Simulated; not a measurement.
A series of calculations on C$_{2}$H$_{7}$Al

### Relaxation

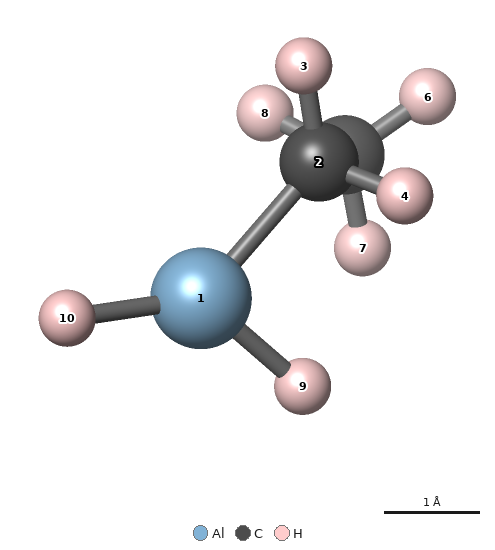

Starting structure of C₂H₇Al. Style: ball-and-stick. Shown from a free direction.

The run was meant to prepare an end point of a later path (reaction) calculation, from a guessed geometry; whether the relaxed structure still is that end point isn't judged here.

All numbers below come from RHF/def2-TZVP.

Input file:
```yaml
crystal:
  periodic: [false, false, false]
  atoms:
    - { symbol: Al, position_ang: [0.315982, 0.006251, 0.019011] }
    - { symbol: C, position_ang: [1.040208, 0.006685, 1.826838] }
    - { symbol: H, position_ang: [0.439069, -0.320891, 2.672841] }
    - { symbol: H, position_ang: [1.83806, -0.73035, 1.725207] }
    - { symbol: C, position_ang: [1.668227, 1.36857, 2.179334] }
    - { symbol: H, position_ang: [2.28916, 1.300844, 3.067208] }
    - { symbol: H, position_ang: [2.294569, 1.747474, 1.378523] }
    - { symbol: H, position_ang: [0.904384, 2.114826, 2.380616] }
    - { symbol: H, position_ang: [1.770128, 0.305934, -0.415646] }
    - { symbol: H, position_ang: [-1.054588, -0.209343, -0.725932] }
basis:
  gaussian: { orbitals: def2-TZVP }
hamiltonian:
  xc: hf
relax:
  f_tol: 0.03
  max_steps: 50
```

Launched with:
```bash
dft run input.yaml --threads 4 --pin off --max-ram 5120MiB --backend cpu --events-out ev --progress --plain --runs-dir out
```

Question: Predict the outcome.

Answer: H9 moves most after the best rigid fit: 1.53 Å. Largest moves by element: H 1.53 Å, C 0.23 Å, Al 0.13 Å. Among the contacts that change: Al1–H9 1.547 → 1.584 Å, Al1–C2 1.947 → 1.968 Å, Al1–H10 1.575 → 1.583 Å, C2–C5 1.541 → 1.535 Å. Bond angles that change, for instance: C2–Al1–H9 84.9° → 121.5°, C2–Al1–H10 139.7° → 119.6°, H9–Al1–H10 135.4° → 118.9°. Among other motions, torsion angles change about Al1–C2 by about 65°. The energy falls by 16.5 kcal/mol in 18 accepted moves (20 points after the start). Largest force component: 1.8 eV/Å at the start, 0.016 eV/Å at the end. The line search rejected the trial steps at points 7, 19 of the run, counted from 0. The forces were under the threshold at step 9 (counted from 0), but the run went on from there.

The structure at the end:

```xyz
10

Al    0.3936    0.0923   -0.0423
C     1.0224    0.0888    1.8227
H     0.1465   -0.0205    2.4640
H     1.5835   -0.8346    1.9755
C     1.8602    1.2885    2.2854
H     2.1631    1.1953    3.3239
H     2.7637    1.3962    1.6931
H     1.3091    2.2195    2.1921
H     0.7552    1.2729   -1.0342
H    -0.4921   -1.1085   -0.5721
```

After the run, drawn alike:

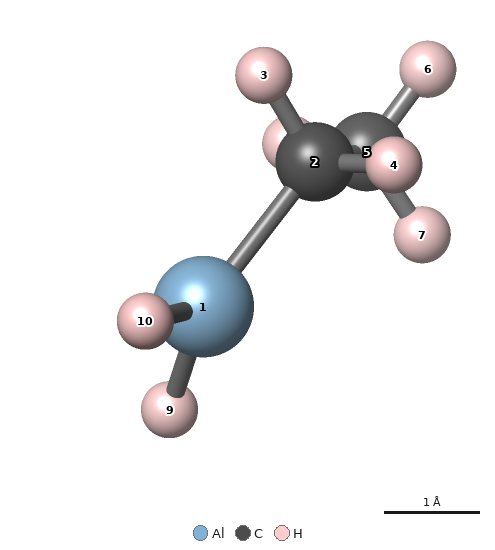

Limits of the set-up: Hartree-Fock leaves out electron correlation.

### Relaxation

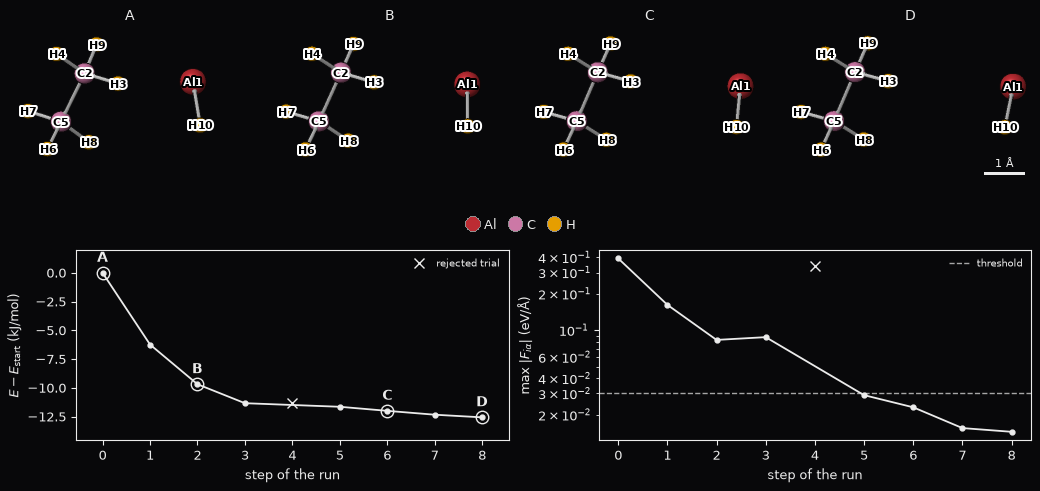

Frames of a relaxation of C₂H₇Al, marked on the history of the run. Style: ball-and-stick. Shown at a tilt.

The run was meant to prepare an end point of a later path (reaction) calculation, from a guessed geometry; whether the relaxed structure still is that end point isn't judged here.

The calculation used RHF/def2-TZVP.

Input file:
```yaml
crystal:
  periodic: [false, false, false]
  atoms:
    - { symbol: Al, position_ang: [-0.332585, 0.323459, -0.846767] }
    - { symbol: C, position_ang: [1.676506, -0.091164, 1.583373] }
    - { symbol: H, position_ang: [0.71318, -0.577628, 1.685773] }
    - { symbol: H, position_ang: [2.39047, -0.661783, 2.166816] }
    - { symbol: C, position_ang: [1.614976, 1.359184, 2.04473] }
    - { symbol: H, position_ang: [1.340469, 1.414394, 3.091274] }
    - { symbol: H, position_ang: [2.575751, 1.845682, 1.921237] }
    - { symbol: H, position_ang: [0.883139, 1.938695, 1.489686] }
    - { symbol: H, position_ang: [2.005122, -0.162805, 0.539016] }
    - { symbol: H, position_ang: [-1.361828, 0.201966, 0.432863] }
basis:
  gaussian: { orbitals: def2-TZVP }
hamiltonian:
  xc: hf
relax:
  f_tol: 0.03
  max_steps: 50
output:
  orbitals: {}
```

Run as
```bash
dft run input.yaml --threads 4 --pin off --max-ram 5120MiB --backend cpu --events-out ev --progress --plain --runs-dir out
```

What happens along the run?

Answer. The atom that moves furthest after the best rigid fit is Al1 (1.07 Å). Largest moves by element: Al 1.07 Å, H 0.67 Å, C 0.26 Å. Among the contacts that change: C2–H9 1.097 → 1.085 Å. After 7 accepted moves (8 points after the start) the energy has fallen by 12.6 kJ/mol. Largest force component: 0.39 eV/Å at the start, 0.014 eV/Å at the end. The line search rejected the trial step at point 4 of the run, counted from 0. Cost: 5.6 s on 4 threads of Arm Neoverse V2, with other jobs on the host, peak memory 0.26 GiB. From step 0 to 2: Al1 moves most (0.39 Å), energy −9.68 kJ/mol. From step 2 to 6: Al1 moves most (0.36 Å), energy −2.31 kJ/mol. From step 6 to 8: Al1 moves most (0.33 Å), energy −0.57 kJ/mol.

| step | E − E(0), kJ/mol | largest force component, eV/Å | note |
| --- | --- | --- | --- |
| 0 | 0.00 | 0.3926 |  |
| 1 | -6.23 | 0.1622 |  |
| 2 | -9.68 | 0.0832 |  |
| 3 | -11.33 | 0.0877 |  |
| 4 | -11.30 | 0.3397 | rejected |
| 5 | -11.64 | 0.0291 |  |
| 6 | -11.99 | 0.0231 |  |
| 7 | -12.33 | 0.0155 |  |
| 8 | -12.56 | 0.0145 |  |

Limits of the set-up: the start holds two separate molecules, 2.5 Å apart at their closest, whose relative position is a soft coordinate and is computed without a dispersion correction; Hartree-Fock leaves out electron correlation.

### Path

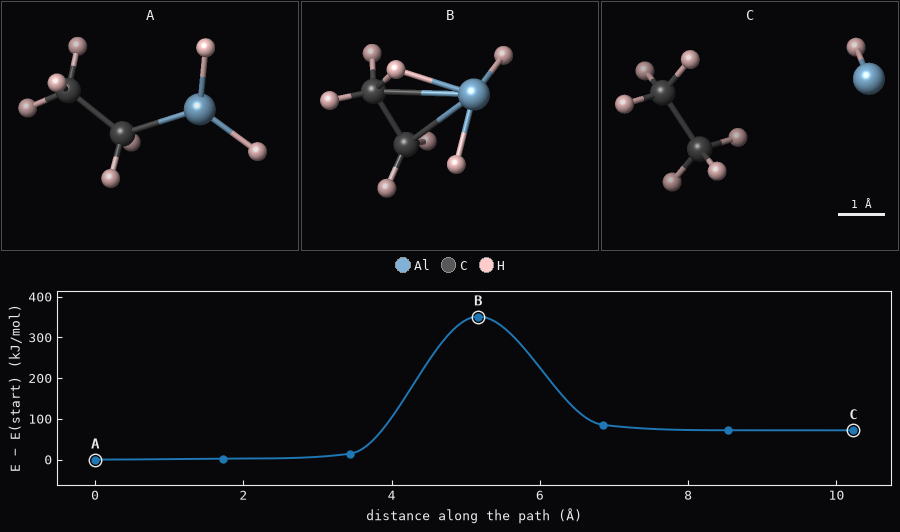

A search for the minimum-energy path of C₂H₇Al by the nudged elastic band. Images are numbered from 0 (start) to 6 (end). Frames A to C are images 0, 3, 6. Style: ball-and-stick. Shown at a tilt.

Level of theory: RHF/def2-TZVP. Set-up: 5 movable images; climbing image; force threshold 0.05 eV/Å; iteration limit 60; starting path through a guess of the saddle point.

> What happens along the path, and what is the barrier?

Breaking: Al–C (1.97 → 4.48 Å), Al–H (1.58 → 4.05 Å). Forming: C–H (3.10 → 1.09 Å). Forward barrier 351.5 kJ/mol, backward barrier 279.6 kJ/mol, with image 3 at the top; the reaction energy is +71.9 kJ/mol. The band is converged. At the top, the vibrational analysis gives one imaginary mode (1329i cm⁻¹), as a transition state must have.

Limits of the set-up: Hartree-Fock leaves out electron correlation.
